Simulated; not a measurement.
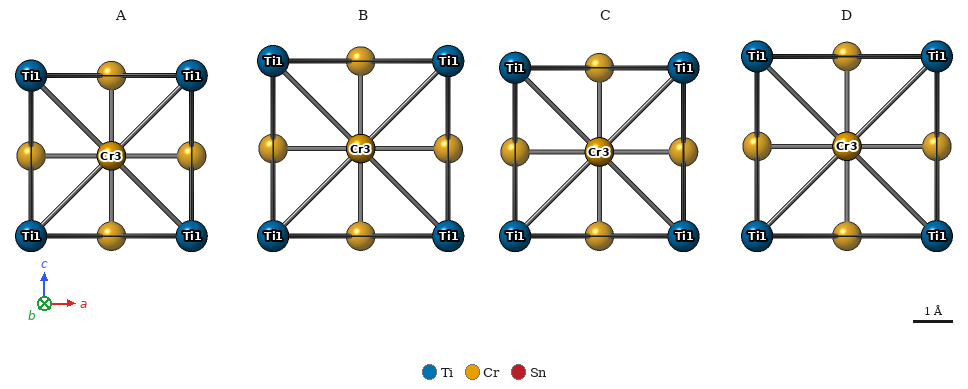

4 geometries from one relaxation of a crystal of TiCr3Sn (built on the cubic perovskite type) (coarse preliminary run), in shuffled order. Style: ball-and-stick. Shown: the cell of the calculation, along the b axis.

Case: cubic perovskite type (Pm-3m, No. 221).

Method: DFT PBE, scalar-relativistic, plane waves, PAW. (plane-wave cutoff 420 eV; k-point mesh 4 × 4 × 4; occupations gaussian; smearing width 0.1 eV; collinear spin; cell and atoms relaxed; force threshold 0.04 eV/Å; at most 70 steps)

**Put them in the order of the run, from the start to the converged end.**

A, C, B, D. They are steps 0, 1, 2, 8, at +4.666 eV per cell of the calculation, +1.415 eV per cell of the calculation, +0.277 eV per cell of the calculation relative to the last. No atom moves by more than 0.005 Å relative to the cell. The volume changes by +40.2 %, with a = b = c 4.150 → 4.646 Å (+11.9 %). Among the contacts that change: Cr–Ti 2.935 → 3.285 Å, Cr–Sn 2.075 → 2.323 Å. The space group stays Pm-3m (No. 221). The energy falls by 4.666 eV per cell of the calculation in 6 accepted moves (8 points after the start). All forces vanish by symmetry, so only the cell relaxes. The pressure goes from 70.81 to 0.04 GPa. At 2 points the geometry stayed and the basis and grid were re-selected for the new cell (energy shift of 0.142 eV per cell of the calculation at most each time). The program noted that the starting moments weren't kept. The run may lie on a higher electronic state than the lowest, so the end point isn't shown to be the ground-state structure. Cost: 100 s on 1 thread of Arm Neoverse V1, with other jobs on the host, peak memory 0.44 GiB.

Limits of the set-up: the k-point mesh is coarse for a cell with partly filled bands.
